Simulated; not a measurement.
Mg28Zn4O32: geometry relaxation (part 1 of 2)

Mg28Zn4O32 (64 atoms in the cell), computed with DFT, PBEsol, PAW, plane waves.

The structure was built on a prototype by a generator; it need not be a known phase.

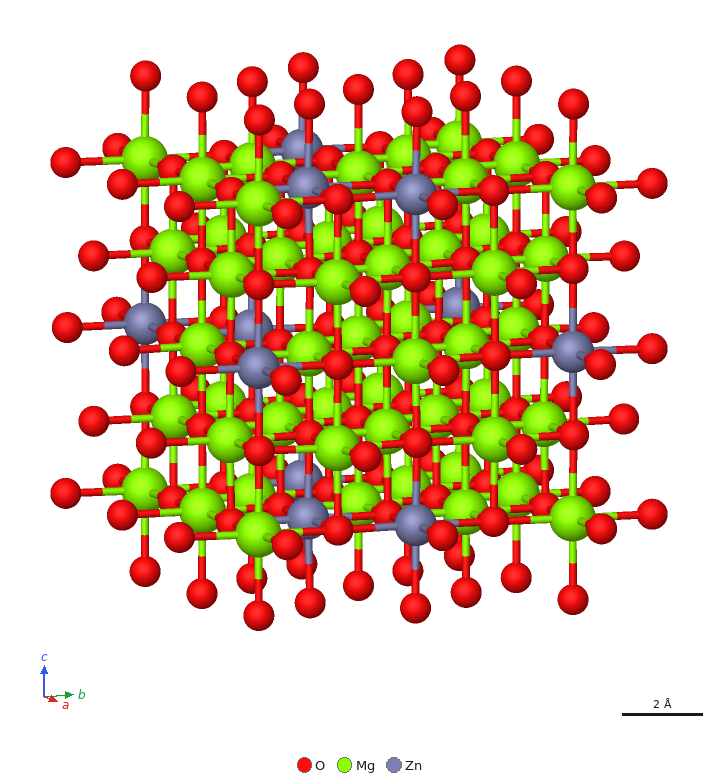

Figure 1. The input geometry (ball-and-stick view of the cell of the calculation, seen slightly off an axis; bonded neighbours outside the cell are drawn too). An atom can appear more than once, as a periodic image. Near neighbours in the periodic cell (some may lie outside the picture): O has 6 Mg at 2.05 to 2.18 Å; O has 4 Mg at 2.05 to 2.15 Å and 2 Zn at 2.10 to 2.16 Å; O has 5 Mg at 2.05 to 2.18 Å and 1 Zn at 2.04 to 2.16 Å; Mg has 6 O at 2.05 to 2.18 Å; Zn has 6 O at 2.04 to 2.16 Å.

## Input
```yaml
crystal:
  lattice:
    - [8.440980, 0.000000, 0.000000]
    - [0.000000, 8.440980, 0.000000]
    - [0.000000, 0.000000, 8.440980]
  atoms:
    - { symbol: O, position: [0.254351, 0.999530, 0.999807] }
    - { symbol: O, position: [0.249500, 0.997738, 0.495804] }
    - { symbol: O, position: [0.250648, 0.495373, 0.003058] }
    - { symbol: O, position: [0.250673, 0.499034, 0.501760] }
    - { symbol: O, position: [0.745062, 0.005801, 0.997021] }
    - { symbol: O, position: [0.751176, 0.000375, 0.502676] }
    - { symbol: O, position: [0.747884, 0.503009, 0.998372] }
    - { symbol: O, position: [0.751542, 0.497808, 0.497906] }
    - { symbol: O, position: [0.000633, 0.252363, 0.998149] }
    - { symbol: O, position: [0.997557, 0.253451, 0.498023] }
    - { symbol: O, position: [0.997420, 0.748949, 0.000000] }
    - { symbol: O, position: [0.998882, 0.753286, 0.501245] }
    - { symbol: O, position: [0.499301, 0.252047, 0.000375] }
    - { symbol: O, position: [0.496489, 0.249011, 0.495169] }
    - { symbol: O, position: [0.502735, 0.746443, 0.001574] }
    - { symbol: O, position: [0.500368, 0.753241, 0.497828] }
    - { symbol: O, position: [0.001904, 0.001604, 0.250136] }
    - { symbol: O, position: [0.997920, 0.001398, 0.751922] }
    - { symbol: O, position: [0.999712, 0.504063, 0.250576] }
    - { symbol: O, position: [0.003455, 0.497989, 0.751364] }
    - { symbol: O, position: [0.500829, 0.001115, 0.252689] }
    - { symbol: O, position: [0.497963, 0.001449, 0.751722] }
    - { symbol: O, position: [0.500732, 0.498026, 0.251653] }
    - { symbol: O, position: [0.499305, 0.498988, 0.752275] }
    - { symbol: O, position: [0.250633, 0.251016, 0.253692] }
    - { symbol: O, position: [0.247098, 0.250690, 0.752232] }
    - { symbol: O, position: [0.246413, 0.748269, 0.251193] }
    - { symbol: O, position: [0.250752, 0.746048, 0.751784] }
    - { symbol: O, position: [0.747900, 0.253042, 0.252199] }
    - { symbol: O, position: [0.751187, 0.254168, 0.745084] }
    - { symbol: O, position: [0.751851, 0.748050, 0.252517] }
    - { symbol: O, position: [0.752280, 0.750179, 0.753013] }
    - { symbol: Mg, position: [0.002724, 0.998214, 0.998569] }
    - { symbol: Mg, position: [0.994446, 0.500351, 0.496642] }
    - { symbol: Mg, position: [0.501519, 0.001473, 0.002879] }
    - { symbol: Mg, position: [0.502890, 0.000010, 0.502285] }
    - { symbol: Mg, position: [0.499053, 0.500003, 0.997315] }
    - { symbol: Mg, position: [0.492934, 0.501451, 0.498577] }
    - { symbol: Mg, position: [0.248872, 0.251943, 0.001300] }
    - { symbol: Mg, position: [0.250250, 0.747577, 0.001825] }
    - { symbol: Mg, position: [0.252786, 0.748344, 0.500305] }
    - { symbol: Mg, position: [0.750723, 0.249951, 0.499111] }
    - { symbol: Mg, position: [0.748137, 0.749761, 0.996148] }
    - { symbol: Mg, position: [0.751647, 0.751301, 0.497700] }
    - { symbol: Mg, position: [0.250244, 0.000932, 0.252491] }
    - { symbol: Mg, position: [0.249272, 0.997546, 0.750954] }
    - { symbol: Mg, position: [0.247392, 0.496065, 0.249770] }
    - { symbol: Mg, position: [0.247046, 0.496822, 0.751280] }
    - { symbol: Mg, position: [0.750134, 0.998056, 0.250051] }
    - { symbol: Mg, position: [0.753669, 0.003029, 0.749872] }
    - { symbol: Mg, position: [0.746710, 0.499533, 0.251364] }
    - { symbol: Mg, position: [0.749404, 0.501068, 0.747736] }
    - { symbol: Mg, position: [0.998330, 0.250617, 0.246294] }
    - { symbol: Mg, position: [0.997953, 0.251388, 0.748484] }
    - { symbol: Mg, position: [0.998190, 0.751880, 0.248432] }
    - { symbol: Mg, position: [0.000017, 0.750447, 0.752595] }
    - { symbol: Mg, position: [0.502185, 0.248870, 0.252718] }
    - { symbol: Mg, position: [0.499221, 0.251233, 0.748507] }
    - { symbol: Mg, position: [0.495468, 0.746802, 0.249261] }
    - { symbol: Mg, position: [0.502211, 0.755816, 0.748960] }
    - { symbol: Zn, position: [0.997933, 0.000314, 0.501155] }
    - { symbol: Zn, position: [0.996975, 0.500975, 0.001522] }
    - { symbol: Zn, position: [0.248931, 0.250781, 0.502743] }
    - { symbol: Zn, position: [0.748710, 0.247631, 0.000348] }
  symmetry: { detect: false }
kpoints:
  mp_grid: { grid: [1, 1, 1], shift: [0.25, 0.25, 0.25] }
hamiltonian:
  xc: pbesol
scf:
  occupations: { method: fermi_dirac, width: 0.01 }
relax:
  f_tol: 0.03
  max_steps: 80
  escape_saddle: false
  adjacent_minimum: "off"
  cell: { fix: [shape] }
output:
  forces: true
  eigenvalues: true
  populations: true
```

Launch command:
```bash
dft run in.yaml --threads 4 --pin off --max-ram 42750MiB --runs-dir r --events-out ev --progress --plain --backend cuda --devices 0, --max-vram 37GiB
```

## What the program printed
```
Pseudopotentials: kind: paw
Functional definition: PBEsol
  exchange = pbesol_x
  correlation = pbesol_c
Crystal: 64 atoms, lattice volume = 601.421 Å³
Basis set: ecut = 420 eV, 11753 PW (Γ), exchange–correlation on 120×120×120 points (8 copies of the dense FFT grid, shifted against one another)
Bands: 324, of which v1, the nominal top of the filled ones, is band 260 counted from 1 (259 counted from 0)
Symmetry: 1 space group operations
k-points: 1
Non-local potential: O, projectors of the file, l = 0: 2, l = 1: 2, l = 2: 1
Non-local potential: Mg, projectors of the file, l = 0: 3, l = 1: 2, l = 2: 1
Non-local potential: Zn, projectors of the file, l = 0: 2, l = 1: 2, l = 2: 3, l = 3: 1
PAW form: soft (Blöchl's): semilocal exchange-correlation on the pseudo side does not see the compensation charge
PAW frozen core: O, regenerated for the run's functional, and the local potential with it (the file was generated under x = pbe(κ = 0.804, μ = 0.2195149727645171), c = pbe(β = 0.06672455060314922))
PAW frozen core: Mg, regenerated for the run's functional, and the local potential with it (the file was generated under x = pbe(κ = 0.804, μ = 0.2195149727645171), c = pbe(β = 0.06672455060314922))
PAW frozen core: Zn, regenerated for the run's functional, and the local potential with it (the file was generated under x = pbe(κ = 0.804, μ = 0.2195149727645171), c = pbe(β = 0.06672455060314922))
PAW one-centre angular grid: O, 110 points (default); XC on 64 Gauss nodes
PAW one-centre angular grid: Mg, 110 points (default); XC on 64 Gauss nodes
PAW one-centre angular grid: Zn, 590 points (default); XC on 64 Gauss nodes
Initial density: superposition of atomic densities (neutral atoms: chi_scale 0, normalization atom), corrected by the library's trained network
Initial wavefunctions: pseudopotential atomic-orbital guess
Functional: x = pbesol(κ = 0.804, μ = 0.12345679012345678), c = pbesol(β = 0.046)
SCF iter   1: F=—  HF=-84692.068348 eV  |F-HF|=—  |Δ(HF+E_count)|=         —  Δρ=1.50e-2  dr2=1.08e0  ethr=1.77e-3  ⟨swp⟩=6.0  Hψ=1277  notcnv=0  defer=11
preconditioner: auto → Resta (q_TF=auto, 2.663 Å⁻¹)  ε∞=3.9  [insulator: Δε(μ)=4.643 eV  Ē_g=15.257 eV  σ=0.010 eV  W_gap=1.00  n_scr=178 (ndim 8)  ℏωp=26.1 eV  f_vac=0.000  D(μ)=0.00/eV (n_scr^D=0)  ε∞_Penn≈3.9]
SCF iter   2: F=—  HF=-84691.775983 eV  |F-HF|=—  |Δ(HF+E_count)|=   2.92e-1  Δρ=5.11e-3  dr2=1.52e-1  ethr=2.08e-4  ⟨swp⟩=2.0  Hψ=415  notcnv=0  defer=60
SCF iter   3: F=—  HF=-84691.739669 eV  |F-HF|=—  |Δ(HF+E_count)|=   3.63e-2  Δρ=1.31e-3  dr2=4.95e-3  ethr=2.93e-5  ⟨swp⟩=2.0  Hψ=412  notcnv=0  defer=60
SCF iter   4: F=—  HF=-84691.740178 eV  |F-HF|=—  |Δ(HF+E_count)|=   5.10e-4  Δρ=5.84e-4  dr2=1.44e-3  ethr=9.51e-7  ⟨swp⟩=2.0  Hψ=500  notcnv=0  defer=60
SCF iter   5: F=—  HF=-84691.736492 eV  |F-HF|=—  |Δ(HF+E_count)|=   3.69e-3  Δρ=1.25e-4  dr2=6.17e-5  ethr=2.77e-7  ⟨swp⟩=2.0  Hψ=380  notcnv=0  defer=60
SCF iter   6: F=—  HF=-84691.731332 eV  |F-HF|=—  |Δ(HF+E_count)|=   5.16e-3  Δρ=5.38e-5  dr2=7.91e-6  ethr=1.19e-8  ⟨swp⟩=2.0  Hψ=524  notcnv=0  defer=60
SCF iter   7: F=—  HF=-84691.731338 eV  |F-HF|=—  |Δ(HF+E_count)|=   5.91e-6  Δρ=1.68e-5  dr2=8.45e-7  ethr=1.52e-9  ⟨swp⟩=2.0  Hψ=524  notcnv=0  defer=60
SCF iter   8: F=—  HF=-84691.731337 eV  |F-HF|=—  |Δ(HF+E_count)|=   4.88e-7  Δρ=5.85e-6  dr2=1.39e-7  ethr=1.92e-11  ⟨swp⟩=11.0  Hψ=1671  notcnv=0
SCF iter   9: F=-84691.731337 eV  HF=-84691.731337 eV  |F-HF|=5.25e-9  |Δ(HF+E_count)|=   1.55e-8  Δρ=8.12e-7  dr2=5.23e-9  ethr=1.92e-11  ⟨swp⟩=3.0  Hψ=848  notcnv=0
SCF 1 converged in 9 iterations: F = -84691.731337 eV  dr2 = 5.23e-9
  greatest PAW one-centre occupation: 1.000 electrons in one spin orbital (limit 2), on the Mg atom at site 56 (counted from 0), in its partial waves of l = 0
relax step   1: F+E_penalty+E_count = -84691.73133710 eV  Δ(F+E_penalty+E_count) = +0.000e0 eV  max|allowed force component| = 8.560e-1 eV/Å  Δτ_max = 0.0000 Å  P = +0.401 GPa  Ω = 601.421 Å³  fix = [alpha, beta, gamma, b/a, c/a]  reactions: b/a -0.033, c/a -0.014 GPa; alpha +0.161, beta +0.220, gamma +0.132 GPa/rad  (9 SCF iters, dr2 threshold 1.00e-7 eV, accepted)
Crystal: 64 atoms, lattice volume = 601.740 Å³
Initial density: handed on by an earlier stage of this run
Initial wavefunctions: those handed on with the density
iter 1 solved again at ethr=8.11e-6 eV; its pass at ethr=3.10e-3 eV (dr2=4.22e-2 eV) is discarded
SCF iter   1: F=—  HF=-84692.044036 eV  |F-HF|=—  |Δ(HF+E_count)|=         —  Δρ=4.10e-3  dr2=4.27e-2  ethr=8.11e-6  ⟨swp⟩=6.0  Hψ=1301  notcnv=0
preconditioner: auto → Resta (q_TF=auto, 2.663 Å⁻¹)  ε∞=3.9  [insulator: Δε(μ)=4.758 eV  Ē_g=15.347 eV  σ=0.010 eV  W_gap=1.00  n_scr=178 (ndim 8)  ℏωp=26.0 eV  f_vac=0.000  D(μ)=0.00/eV (n_scr^D=0)  ε∞_Penn≈3.9]
SCF iter   2: F=—  HF=-84692.038769 eV  |F-HF|=—  |Δ(HF+E_count)|=   5.27e-3  Δρ=2.18e-3  dr2=1.27e-2  ethr=8.11e-6  ⟨swp⟩=2.0  Hψ=388  notcnv=0
SCF iter   3: F=—  HF=-84692.039028 eV  |F-HF|=—  |Δ(HF+E_count)|=   2.59e-4  Δρ=3.01e-4  dr2=3.95e-4  ethr=2.44e-6  ⟨swp⟩=5.0  Hψ=619  notcnv=0
SCF iter   4: F=—  HF=-84692.029388 eV  |F-HF|=—  |Δ(HF+E_count)|=   9.64e-3  Δρ=1.56e-4  dr2=1.04e-4  ethr=7.60e-8  ⟨swp⟩=3.0  Hψ=620  notcnv=0
SCF iter   5: F=—  HF=-84692.029351 eV  |F-HF|=—  |Δ(HF+E_count)|=   3.70e-5  Δρ=6.34e-5  dr2=2.05e-5  ethr=2.01e-8  ⟨swp⟩=2.0  Hψ=440  notcnv=0
SCF iter   6: F=-84692.029343 eV  HF=-84692.029345 eV  |F-HF|=1.93e-6  |Δ(HF+E_count)|=   6.56e-6  Δρ=1.58e-5  dr2=1.99e-6  ethr=1.23e-9  ⟨swp⟩=9.0  Hψ=1338  notcnv=0
SCF 2 converged in 6 iterations: F = -84692.029343 eV  dr2 = 1.99e-6
  greatest PAW one-centre occupation: 1.000 electrons in one spin orbital (limit 2), on the Mg atom at site 41 (counted from 0), in its partial waves of l = 0
relax step   2: F+E_penalty+E_count = -84692.02934280 eV  Δ(F+E_penalty+E_count) = -2.980e-1 eV  max|allowed force component| = 4.209e-1 eV/Å  Δτ_max = 0.0386 Å  P = +0.119 GPa  Ω = 601.740 Å³  energy of the carried Pulay correction = -1.373e-3 eV  fix = [alpha, beta, gamma, b/a, c/a]  reactions: b/a -0.030, c/a +0.014 GPa; alpha +0.170, beta +0.191, gamma +0.084 GPa/rad  (6 SCF iters, dr2 thresho
Crystal: 64 atoms, lattice volume = 600.975 Å³
preconditioner: auto → Resta (q_TF=auto, 2.663 Å⁻¹)  ε∞=3.9  [insulator: Δε(μ)=4.776 eV  Ē_g=15.371 eV  σ=0.010 eV  W_gap=1.00  n_scr=178 (ndim 8)  ℏωp=26.1 eV  f_vac=0.000  D(μ)=0.00/eV (n_scr^D=0)  ε∞_Penn≈3.9]
relax step   3: F+E_penalty+E_count = -84692.18731819 eV  Δ(F+E_penalty+E_count) = -1.580e-1 eV  max|allowed force component| = 1.256e-2 eV/Å  Δτ_max = 0.0481 Å  P = +0.151 GPa  Ω = 600.975 Å³  energy of the carried Pulay correction = +1.921e-3 eV  fix = [alpha, beta, gamma, b/a, c/a]  reactions: b/a +0.009, c/a -0.018 GPa; alpha +0.174, beta +0.174, gamma +0.094 GPa/rad  (6 SCF iters, dr2 thresho
Crystal: 64 atoms, lattice volume = 601.693 Å³
preconditioner: auto → Resta (q_TF=auto, 2.663 Å⁻¹)  ε∞=3.9  [insulator: Δε(μ)=4.774 eV  Ē_g=15.362 eV  σ=0.010 eV  W_gap=1.00  n_scr=178 (ndim 8)  ℏωp=26.0 eV  f_vac=0.000  D(μ)=0.00/eV (n_scr^D=0)  ε∞_Penn≈3.9]
relax step   4: F+E_penalty+E_count = -84692.18458510 eV  Δ(F+E_penalty+E_count) = +2.733e-3 eV  max|allowed force component| = 2.679e-3 eV/Å  Δτ_max = 0.0023 Å  P = -0.051 GPa  Ω = 601.693 Å³  energy of the carried Pulay correction = -1.171e-3 eV  fix = [alpha, beta, gamma, b/a, c/a]  reactions: b/a +0.005, c/a -0.010 GPa; alpha +0.173, beta +0.173, gamma +0.091 GPa/rad  (6 SCF iters, dr2 thresho
Crystal: 64 atoms, lattice volume = 601.512 Å³
iter 1 solved again at ethr=2.00e-9 eV; its pass at ethr=3.10e-3 eV (dr2=1.04e-5 eV) is discarded
SCF iter   1: F=—  HF=-84692.194185 eV  |F-HF|=—  |Δ(HF+E_count)|=         —  Δρ=5.01e-5  dr2=9.16e-6  ethr=2.00e-9  ⟨swp⟩=2.0  Hψ=1196  notcnv=0
preconditioner: auto → Resta (q_TF=auto, 2.663 Å⁻¹)  ε∞=3.9  [insulator: Δε(μ)=4.777 eV  Ē_g=15.365 eV  σ=0.010 eV  W_gap=1.00  n_scr=178 (ndim 8)  ℏωp=26.0 eV  f_vac=0.000  D(μ)=0.00/eV (n_scr^D=0)  ε∞_Penn≈3.9]
SCF iter   2: F=—  HF=-84692.185402 eV  |F-HF|=—  |Δ(HF+E_count)|=   8.78e-3  Δρ=2.25e-5  dr2=1.82e-6  ethr=1.76e-9  ⟨swp⟩=2.0  Hψ=584  notcnv=0
SCF iter   3: F=—  HF=-84692.185402 eV  |F-HF|=—  |Δ(HF+E_count)|=   2.26e-7  Δρ=7.31e-6  dr2=2.21e-7  ethr=3.49e-10  ⟨swp⟩=2.0  Hψ=440  notcnv=0
SCF iter   4: F=—  HF=-84692.185402 eV  |F-HF|=—  |Δ(HF+E_count)|=   4.51e-8  Δρ=2.89e-6  dr2=4.16e-8  ethr=4.24e-11  ⟨swp⟩=2.0  Hψ=440  notcnv=0
SCF iter   5: F=—  HF=-84692.185402 eV  |F-HF|=—  |Δ(HF+E_count)|=   4.96e-9  Δρ=1.21e-6  dr2=7.96e-9  ethr=8.00e-12  ⟨swp⟩=2.0  Hψ=440  notcnv=0
SCF iter   6: F=-84692.185402 eV  HF=-84692.185402 eV  |F-HF|=2.04e-10  |Δ(HF+E_count)|=  1.60e-10  Δρ=3.11e-7  dr2=5.85e-10  ethr=1.27e-12  ⟨swp⟩=9.0  Hψ=1202  notcnv=0
SCF 5 converged in 6 iterations: F = -84692.185402 eV  dr2 = 5.85e-10
  greatest PAW one-centre occupation: 1.000 electrons in one spin orbital (limit 2), on the Mg atom at site 33 (counted from 0), in its partial waves of l = 0
relax step   5: F+E_penalty+E_count = -84692.18540196 eV  Δ(F+E_penalty+E_count) = -8.169e-4 eV  max|allowed force component| = 3.844e-4 eV/Å  Δτ_max = 0.0003 Å  P = +0.000 GPa  Ω = 601.512 Å³  energy of the carried Pulay correction = -3.900e-4 eV  fix = [alpha, beta, gamma, b/a, c/a]  reactions: b/a +0.005, c/a -0.010 GPa; alpha +0.173, beta +0.173, gamma +0.091 GPa/rad  (6 SCF iters, dr2 thresho
Initial wavefunctions: pseudopotential atomic-orbital guess (no wavefunctions were taken with the density)
iter 1 solved again at ethr=2.17e-8 eV; its pass at ethr=3.10e-3 eV (dr2=1.13e-4 eV) is discarded
SCF iter   1: F=—  HF=-84692.194183 eV  |F-HF|=—  |Δ(HF+E_count)|=         —  Δρ=1.33e-5  dr2=2.38e-7  ethr=2.17e-8  ⟨swp⟩=7.0  Hψ=2632  notcnv=0
SCF iter   2: F=—  HF=-84692.185402 eV  |F-HF|=—  |Δ(HF+E_count)|=   8.78e-3  Δρ=6.42e-6  dr2=5.49e-8  ethr=4.58e-11  ⟨swp⟩=3.0  Hψ=844  notcnv=0
SCF iter   3: F=—  HF=-84692.185402 eV  |F-HF|=—  |Δ(HF+E_count)|=   2.10e-8  Δρ=4.22e-6  dr2=2.30e-8  ethr=1.06e-11  ⟨swp⟩=2.0  Hψ=434  notcnv=0
SCF iter   4: F=—  HF=-84692.185402 eV  |F-HF|=—  |Δ(HF+E_count)|=   1.81e-8  Δρ=2.50e-6  dr2=8.06e-9  ethr=4.42e-12  ⟨swp⟩=2.0  Hψ=436  notcnv=0
SCF iter   5: F=—  HF=-84692.185402 eV  |F-HF|=—  |Δ(HF+E_count)|=   6.21e-9  Δρ=1.84e-6  dr2=4.41e-9  ethr=1.55e-12  ⟨swp⟩=1.0  Hψ=324  notcnv=0
SCF iter   6: F=—  HF=-84692.185402 eV  |F-HF|=—  |Δ(HF+E_count)|=   5.53e-9  Δρ=1.02e-6  dr2=1.42e-9  ethr=1.00e-12  ⟨swp⟩=2.0  Hψ=543  notcnv=0
SCF iter   7: F=—  HF=-84692.185402 eV  |F-HF|=—  |Δ(HF+E_count)|=  8.29e-10  Δρ=7.63e-7  dr2=7.76e-10  ethr=1.00e-12  ⟨swp⟩=9.0  Hψ=1213  notcnv=0
SCF iter   8: F=-84692.185402 eV  HF=-84692.185402 eV  |F-HF|=4.51e-10  |Δ(HF+E_count)|=   2.55e-9  Δρ=4.74e-7  dr2=3.02e-10  ethr=1.00e-12  ⟨swp⟩=3.0  Hψ=845  notcnv=0
SCF 6 converged in 8 iterations: F = -84692.185402 eV  dr2 = 3.02e-10
relax step   6: F+E_penalty+E_count = -84692.18540196 eV  Δ(F+E_penalty+E_count) = +1.164e-10 eV  max|allowed force component| = 3.829e-4 eV/Å  Δτ_max = 0.0000 Å  P = -0.003 GPa  Ω = 601.512 Å³  fix = [alpha, beta, gamma, b/a, c/a]  reactions: b/a +0.005, c/a -0.010 GPa; alpha +0.183, beta +0.183, gamma +0.101 GPa/rad  stress off target by 3.42e-3 GPa on what of the cell is left free  SCF on the b
```

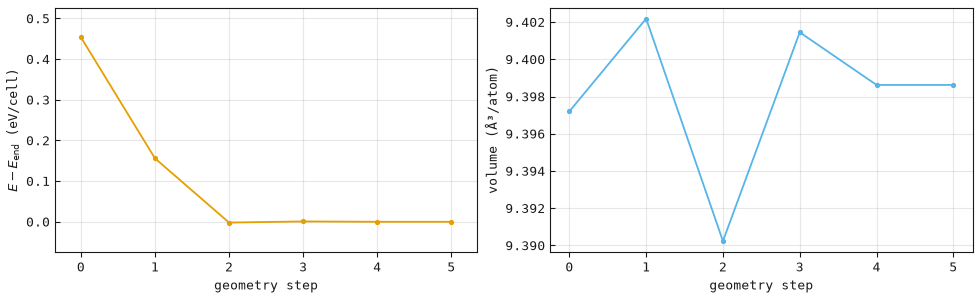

Figure 2. Progress of the relaxation, step by step (the first geometry is step 0 here and step 1 in the log).
